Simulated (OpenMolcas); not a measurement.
# C2H6Te (dimethyl telluride): methods side by side

The species is C2H6Te (9 atoms), meant as a singlet with charge 0. As SMILES, `C[Te]C`. Geometry: relaxed at PBE0-D4/def2-TZVP.

Quantity: the vertical energy of the triplet above the singlet, in eV. The values are calculated.

```
                           level           kind     program  value (eV)  CPU time (all runs)
    HF/def2-SVP (core potential)   Hartree–Fock  OpenMolcas        3.41                 23 s
  BLYP/def2-SVP (core potential)            GGA  OpenMolcas        3.48              1.7 min
   PBE/def2-SVP (core potential)            GGA  OpenMolcas        3.42              1.8 min
revPBE/def2-SVP (core potential)            GGA  OpenMolcas        3.40              1.7 min
  TPSS/def2-SVP (core potential)       meta-GGA  OpenMolcas        3.50              2.5 min
r2SCAN/def2-SVP (core potential)       meta-GGA  OpenMolcas        3.44              2.3 min
 B3LYP/def2-SVP (core potential)  global hybrid  OpenMolcas        3.56              1.7 min
  PBE0/def2-SVP (core potential)  global hybrid  OpenMolcas        3.49                 97 s
```

Spin-orbit coupling, which can split open shells on such heavy atoms by tenths of an eV, is left out. The values span 3.40 to 3.56 eV. CPU times are rough (shared hosts).

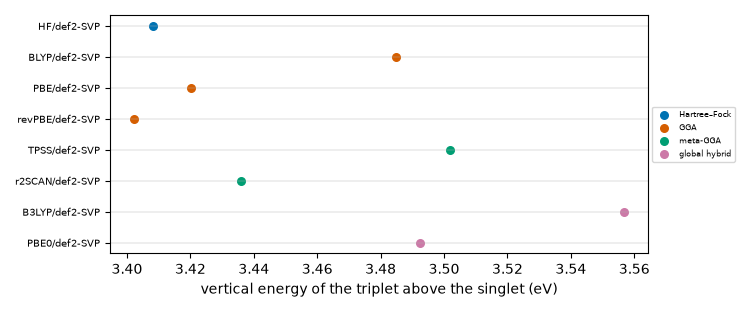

The values of the table, level by level.

Timing: 16 timed runs behind this (inputs of 9 atoms) took 11 to 93 s of wall time each (median 55 s), on one thread of Intel Xeon Platinum 8259CL (Skylake/Cascade Lake). Launch command of the longest: `pymolcas calc.inp > calc.log`. The machines were shared with other jobs.
